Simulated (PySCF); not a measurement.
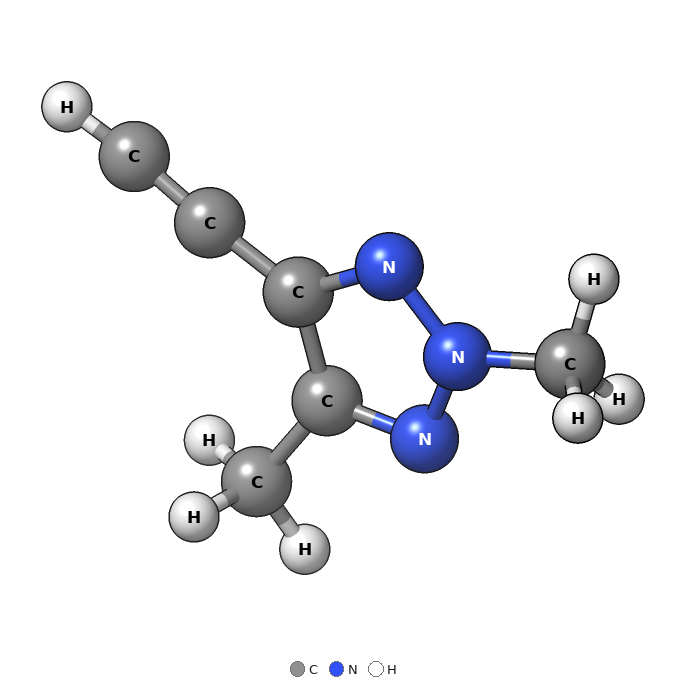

Rendered structure (ball-and-stick style).

Geometry: a frame of a GFN2-xTB molecular-dynamics simulation, not a minimum.

Description:

It has 16 atoms: 6 carbon, 7 hydrogen and 3 nitrogen (C6H7N3). Its SMILES string is `C#Cc1nn(C)nc1C`. Independent rings (smallest set): 1 of 5 members, 1 of them aromatic. Among its groups: alkyne. Coordination, clear cases only: 1 C linear; 2 C trigonal planar; 2 N bent; 1 N trigonal planar; 2 C tetrahedral.

The PBE0/pcSseg-1 NMR shielding run behind this (16 atoms in its input) took 19 s of wall time on one thread of Arm Neoverse V2, with a peak memory of 0.84 GiB. The host was shared with other jobs.
